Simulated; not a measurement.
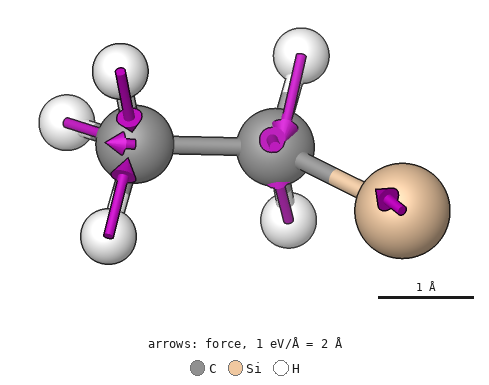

Starting geometry of C$_{2}$H$_{5}$Si (charge −1) with the computed forces as purple arrows. A ball-and-stick model, seen from a free direction.

Method: RKS PBE0-D4/def2-TZVPD. Settings: force threshold 0.005 eV/Å; at most 200 steps.

**Is this structure relaxed? If not, where do the atoms go?**

It isn't relaxed: the largest force vector, on an H atom, is 0.56 eV/Å. The final displacements follow the starting forces only in part (cosine between the two patterns 0.42). The energy falls by 2.70 kJ/mol in 6 geometry steps. The largest force component goes from 0.51 to 0.00068 eV/Å. The Si atom moves most after the best rigid fit: 0.068 Å. By element the largest moves are Si 0.068 Å, H 0.043 Å, C 0.028 Å. Among the contacts that change: C–H 1.124 → 1.106 Å, C–H 1.111 → 1.096 Å, C–C 1.542 → 1.529 Å, C–Si 1.946 → 1.933 Å. Bond angles that change, for instance: Si–C–H 114.4° → 110.6°, Si–C–H 98.1° → 101.4°. The run took 28 s on 2 threads of Arm Neoverse V2, on a shared host.
